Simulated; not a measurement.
**Ta2SiI2: one candidate of a structure search**

Aim: relax a trial structure of Ta2SiI2 and see where it ends.

Method: DFT PBE, scalar-relativistic, plane waves, PAW.

1 further run of the same task is left out (it didn't finish).

## (1) The system as given

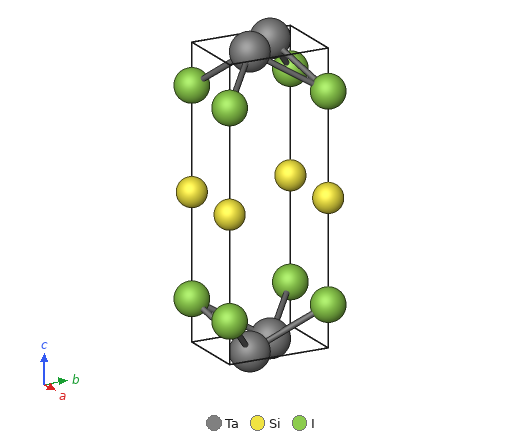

The starting structure, seen slightly off an axis (tantalum grey, silicon yellow, iodine green). Atoms on the faces are drawn again on the opposite ones.

Coordinates:

```cif
data_structure
_symmetry_space_group_name_H-M 'P6/mmm'
_symmetry_Int_Tables_number 191
_cell_length_a 4.4602
_cell_length_b 4.4602
_cell_length_c 9.6330
_cell_angle_alpha 90.000
_cell_angle_beta 90.000
_cell_angle_gamma 120.000
_cell_volume 165.96
loop_
_atom_site_label
_atom_site_type_symbol
_atom_site_symmetry_multiplicity
_atom_site_Wyckoff_symbol
_atom_site_fract_x
_atom_site_fract_y
_atom_site_fract_z
_atom_site_occupancy
Ta1 Ta 2 c 0.33333 0.66667 0.00000 1
Si1 Si 1 b 0.00000 0.00000 0.50000 1
I1 I 2 e 0.00000 0.00000 0.14424 1
```

Recipe of the guess: random cell by space group and Wyckoff sites (P6/mmm, No. 191). Lengths come from tabulated atomic sizes and are only a guess.

## (2) The guess as it stands, on a coarse mesh

Contents of input.yaml:

```yaml
crystal:
  lattice:
    - [4.4602289, 0.0, 0.0]
    - [-2.23011445, 3.86267153, 0.0]
    - [0.0, 0.0, 9.63303063]
  atoms:
    - { symbol: Ta, position: [0.33333333, 0.66666667, 0.0] }
    - { symbol: Ta, position: [0.66666667, 0.33333333, 0.0] }
    - { symbol: Si, position: [0.0, 0.0, 0.5] }
    - { symbol: I, position: [0.0, 0.0, 0.14424481] }
    - { symbol: I, position: [0.0, 0.0, 0.85575519] }
basis:
  ecutwfc: 420
kpoints:
  mp_grid: { grid: [6, 6, 2] }
hamiltonian:
  xc: pbe
scf:
  occupations: { method: gaussian, width: 0.1 }
  lower_state_search: "off"
output:
  forces: true
  stress: true
  eigenvalues: true
```

The run is started by

```sh
$ dft run input.yaml --threads 1 --pin off --max-ram 2560MiB --backend cpu --events-out ev --progress --plain --runs-dir out
```

Output, cut to the lines that bear on the results:

```text
Warning: RAYON_NUM_THREADS=1 ignored (pool sized by the plan → 1); use --threads N
[...]
Pseudopotentials: kind: paw
Pseudopotential: Ta, paw, valence charge 13, recommended cutoff 420 eV (normal), Ta.paw
Pseudopotential: Si, paw, valence charge 4, recommended cutoff 420 eV (normal), Si.paw
Pseudopotential: I, paw, valence charge 17, recommended cutoff 420 eV (normal), I.paw
Functional definition: PBE
[...]
Crystal: 5 atoms, lattice volume = 165.962 Å³
Basis set: ecut = 420 eV, 3279 PW (Γ), exchange–correlation on 60×60×144 points (8 copies of the dense FFT grid, shifted against one another)
Bands: 39, of which v1, the nominal top of the filled ones, is band 32 counted from 1 (31 counted from 0)
Symmetry: 24 space group operations
[...]
SCF converged after 8 iterations
Free energy (F): -35516.760784 eV
[...]
E sigma→0 (E₀):  -35516.747911 eV
Entropy (-TS):   -0.025746 eV (-5.149 meV/atom)
Fermi energy:    8.243550 eV
[...]
--- Forces (eV/Å), atoms counted from 1 ---
  atom   1  Ta     0.00000000     0.00000000     0.00000000
  atom   2  Ta     0.00000000    -0.00000000    -0.00000000
  atom   3  Si    -0.00000000     0.00000000     0.00000000
  atom   4  I      0.00000000     0.00000000     6.28881392
  atom   5  I     -0.00000000     0.00000000    -6.28881392
[...]
--- Stress (GPa, compression-positive) ---
        8.174256       0.000000      -0.000000
        0.000000       8.174256      -0.000000
       -0.000000      -0.000000      13.829033
  P = ⅓ Tr σ = 10.0592 GPa (100.592 kbar)
--- Band table (eV; the first three rows and the last of 14) ---
[...]
```

Run time: 5.5 s. Hardware: 1 thread of Arm Neoverse V2, shared host; peak memory 0.42 GiB.

Read-out: pressure 10.1 GPa, largest force 6.29 eV/Å, gap on this mesh none (metal). A cheap, loose relaxation comes first.

(Part 1 of 3 ends here.)
